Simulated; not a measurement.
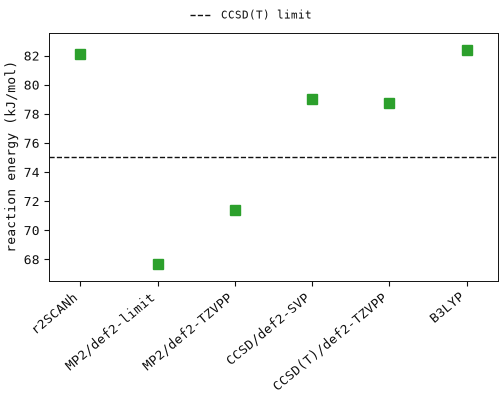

Electronic reaction energy of CH₆BFOSi (CB(F)O[SiH3]) + CH₃ClMgS (C[S][Mg][Cl]) → CH₆BClOSi (CB(Cl)O[SiH3]) + CH₃FMgS (C[S][Mg][F]) (SMILES in brackets) at several levels (functionals in def2-TZVPP unless a basis is named), isolated molecules at PBE0-D4 triple-zeta geometries, minima by their frequencies, no zero-point or thermal terms. The line is frozen-core CCSD(T) at the basis limit (MP2 extrapolated from triple and quadruple zeta, plus CCSD(T) less MP2 in a smaller set). The distance of MP2/def2-TZVPP, CCSD/def2-SVP and CCSD(T)/def2-TZVPP to the limit includes basis error.

### Which level comes closest to the line (CCSD(T) limit), and which misses most?

Closest MP2/def2-TZVPP (71.4 kJ/mol), against 75.0 kJ/mol; farthest B3LYP (82.4 kJ/mol).

### What range do the values span, the line included?

From 67.7 kJ/mol (MP2/def2-limit) to 82.4 kJ/mol (B3LYP).

Caveats: outer-core shells are correlated without core-valence functions, which makes the correlated values less sure; one conformer of each flexible molecule.
